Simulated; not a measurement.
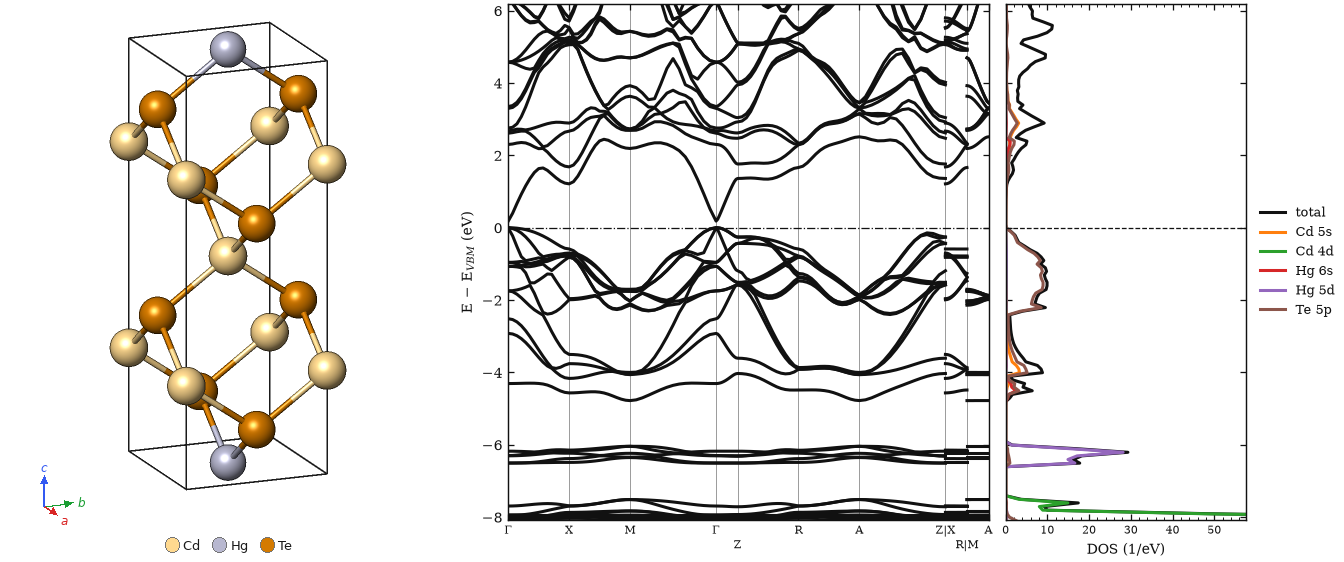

Band structure and density of states, beside the structure. Energies are counted from the top of the valence band. The partial curves are projected on Löwdin-orthogonalised atomic shells; they sum to less than the total at higher energies, where shells without a projector contribute.

System: Cd$_{3}$HgTe$_{4}$, space group P-4m2 (No. 115), 8 atoms in the cell.

```yaml
crystal:
  lattice:
    - [4.68735, 0.00000, 0.00000]
    - [0.00000, 4.68735, 0.00000]
    - [0.00000, 0.00000, 13.24264]
  atoms:
    - { symbol: Cd, position: [0.00000, 0.00000, 0.74952] }
    - { symbol: Cd, position: [0.00000, 0.00000, 0.25048] }
    - { symbol: Cd, position: [0.50000, 0.50000, 0.50000] }
    - { symbol: Hg, position: [0.50000, 0.50000, 0.00000] }
    - { symbol: Te, position: [0.50000, 0.00000, 0.87396] }
    - { symbol: Te, position: [0.00000, 0.50000, 0.12604] }
    - { symbol: Te, position: [0.50000, 0.00000, 0.37528] }
    - { symbol: Te, position: [0.00000, 0.50000, 0.62472] }
```

Level of theory: DFT PBE, scalar-relativistic, plane waves, PAW, no spin polarisation, 8×8×4 k mesh, 420 eV cutoff, Gaussian smearing of 0.01 eV.

Question: Read off the fundamental gap and say whether it is direct.

Answer: A semiconductor. The gap along this path is 0.18 eV and direct: both edges lie at Γ.

Question: Which states form the top of the valence band?

Answer: By projected weight, the top eV of the valence band is Te 5p almost alone.

Question: How many bands meet at the valence-band top?

Answer: Two bands meet at the valence-band top at Γ: it is doubly degenerate (spin aside). The next level lies only 0.01 eV lower.

The structure is an invented one, so it need not be a known or stable phase. Spin-orbit coupling is left out, which matters for Hg and Te.

Run time: the PBE single point behind this (8 atoms in its input) took 8.6 min of wall time on one thread of Arm Neoverse V2, with a peak memory of 2 GiB. Command: `dft run input.yaml --threads 1 --pin off --max-ram 2560MiB --backend cpu --events-out ev --progress --plain --runs-dir out`. The host was shared with other jobs. The program was a development build.
